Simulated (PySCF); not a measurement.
NMR shielding calculation of C$_{2}$H$_{9}$ClO$_{3}$Si$_{2}$

- system: C$_{2}$H$_{9}$ClO$_{3}$Si$_{2}$, SMILES CO[Si@H](C)O[Si@H](O)Cl
- method: GIAO PBE0/6-31G* NMR shielding, non-relativistic, gas phase (PySCF 2.14.0)

The geometry comes from this level: GFN2-xTB. Figures and captions count atoms from 1; the log counts them from 0 in places.

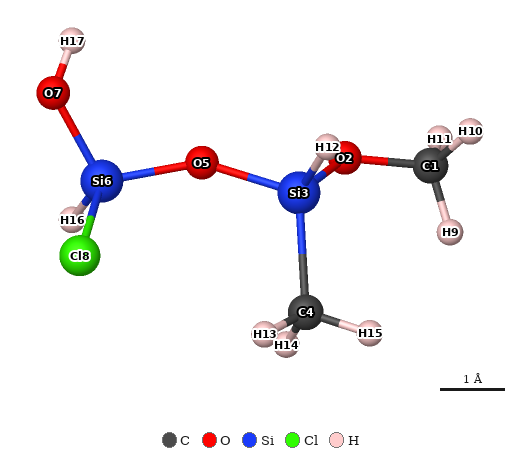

*The structure as given in the input (ball-and-stick view, seen at a tilt; atoms are numbered from 1 in the order of the input).*

Bond lengths as drawn: Cl–Si 1.99 Å, C–H 1.09 Å, C–O 1.39 Å, C–Si 1.90 Å, H–O 0.95 Å, H–Si 1.45 to 1.46 Å and O–Si 1.61 to 1.62 Å.

## Input file
```
{"job": {"xc": "PBE0", "basis": "6-31G*", "kind": "nmr", "pop": false}, "charge": 0, "multiplicity": 1}
C     -2.737749    -0.997742     0.145076
O     -1.359755    -1.002481    -0.068496
Si    -0.271375     0.017057     0.564183
C     -0.563528     1.828266     0.087216
O      1.093728    -0.551906    -0.100499
Si     2.555180    -0.250399    -0.706637
O      3.575759    -1.413496    -0.235448
Cl     3.294310     1.438558     0.039268
H     -3.173180    -0.032410    -0.122264
H     -2.966484    -1.202662     1.193589
H     -3.178321    -1.776470    -0.477803
H     -0.129962    -0.171464     2.008499
H      0.281903     2.448587     0.368388
H     -0.697910     1.931287    -0.988034
H     -1.445856     2.240972     0.568559
H      2.436474    -0.179436    -2.150080
H      3.279768    -2.314232    -0.135428
```

The first line tells a small driver script what to run in PySCF; the rest is the geometry in Å.

Machine: 1 CPU thread, shared host.

Command:
```bash
OMP_NUM_THREADS=1 python <driver script> task.json out
```

## Output
```
coarse grid: 15888 points
cycle   1  E = -1345.7524361291  dE =  1.137e+00  |g| = 1.128e+00  |ddm| = 3.775e+00
cycle   2  E = -1345.4691613156  dE =  2.833e-01  |g| = 1.655e+00  |ddm| = 2.270e+00
cycle   3  E = -1345.9938175624  dE = -5.247e-01  |g| = 1.271e-01  |ddm| = 1.491e+00
cycle   4  E = -1345.9970963162  dE = -3.279e-03  |g| = 5.153e-02  |ddm| = 1.600e-01
cycle   5  E = -1345.9977016704  dE = -6.054e-04  |g| = 1.373e-02  |ddm| = 5.090e-02
cycle   6  E = -1345.9977367447  dE = -3.507e-05  |g| = 3.780e-03  |ddm| = 1.397e-02
cycle   7  E = -1345.9977396453  dE = -2.901e-06  |g| = 6.618e-04  |ddm| = 3.382e-03
final grid: 139992 points
cycle   8  E = -1345.9092129328  dE = -1.054e-05  |g| = 1.037e-02  |ddm| = 1.717e-02
cycle   9  E = -1345.9091931451  dE =  1.979e-05  |g| = 1.446e-02  |ddm| = 1.793e-02
cycle  10  E = -1345.9092356607  dE = -4.252e-05  |g| = 1.190e-03  |ddm| = 1.086e-02
cycle  11  E = -1345.9092359723  dE = -3.116e-07  |g| = 1.073e-04  |ddm| = 1.071e-03
cycle  12  E = -1345.9092359741  dE = -1.796e-09  |g| = 6.421e-05  |ddm| = 1.428e-04
cycle  13  E = -1345.9092359748  dE = -7.240e-10  |g| = 1.966e-05  |ddm| = 6.252e-05
```

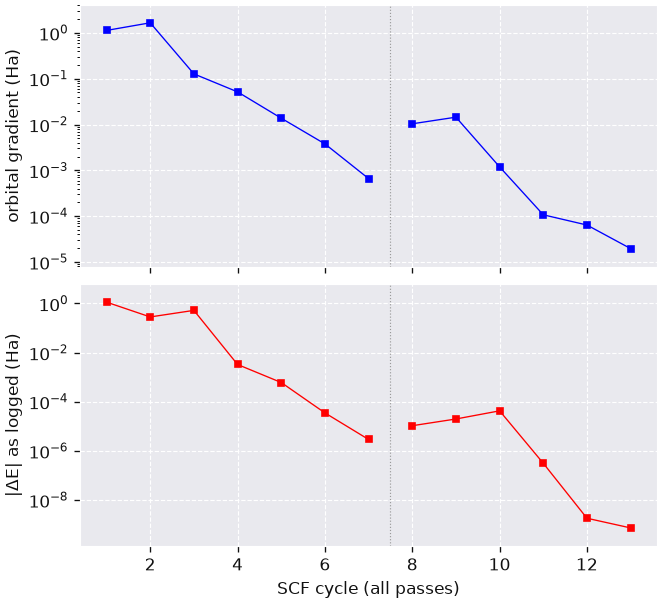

*Convergence of the self-consistent field: orbital gradient and size of the energy change against the SCF cycle. The dotted line marks the change from a coarse to the final integration grid.*

The first 7 cycles use a coarse grid, the final grid takes over at cycle 8, and the field converges after 13 cycles in all.

```
converged SCF energy = -1345.9092359748

GIAO shielding tensors (ppm)
atom      isotropic    diamagn.    paramagn.     s11        s22        s33       span
  0 C      148.325     242.262     -93.938    123.705    128.260    193.009     69.303
  1 O      312.717     394.296     -81.580    275.687    311.794    350.670     74.983
  2 Si     424.804     883.238    -458.434    393.922    431.140    449.350     55.427
  3 C      195.925     254.970     -59.046    189.466    193.614    204.693     15.227
  4 O      232.507     398.688    -166.181    196.228    232.579    268.714     72.487
  5 Si     443.516     880.251    -436.736    422.726    445.782    462.039     39.313
  6 O      276.653     387.052    -110.400    243.481    275.482    310.995     67.515
  7 Cl     912.278    1149.192    -236.913    831.068    861.829   1043.938    212.871
  8 H       28.778      28.988      -0.210     23.814     27.680     34.839     11.024
  9 H       28.631      28.182       0.449     24.338     26.287     35.268     10.930
 10 H       28.566      28.373       0.193     24.166     26.554     34.977     10.811
 11 H       26.921      31.787      -4.866     23.443     24.893     32.427      8.984
 12 H       32.048      32.047       0.001     26.530     31.561     38.052     11.522
 13 H       32.414      32.534      -0.121     29.208     29.749     38.284      9.076
 14 H       32.370      31.108       1.262     27.788     29.946     39.376     11.588
 15 H       27.019      30.239      -3.220     23.376     24.413     33.268      9.892
 16 H       30.229      28.371       1.858     22.318     25.360     43.008     20.690
```

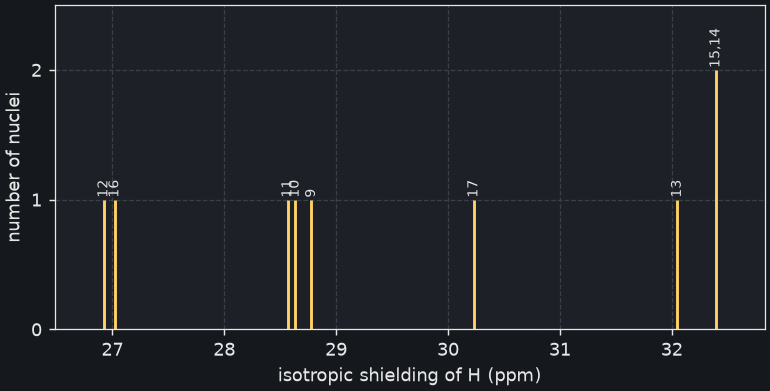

*Isotropic shieldings of the hydrogen nuclei in this fixed geometry, labelled by atom number; shielding grows to the right, so chemical shift grows to the left.*

The least shielded is H12 (26.9 ppm), the most shielded H14 (32.4 ppm).

## Results in brief

| quantity | value |
| --- | --- |
| outcome | converged |
| total energy | −1345.909236 hartree |
| HOMO | −7.90 eV |
| LUMO | 1.36 eV |
| dipole moment | 3.01 D |
| isotropic shielding, C | 148.3 to 195.9 ppm |
| isotropic shielding, O | 232.5 to 312.7 ppm |
| isotropic shielding, Si | 424.8 to 443.5 ppm |
| isotropic shielding, Cl | 912.3 ppm |
| isotropic shielding, H | 26.9 to 32.4 ppm |
| wall time | 15 s |
| peak memory | 0.78 GiB |

Hardware used: one thread of Arm Neoverse V2. The machine was shared with other jobs.
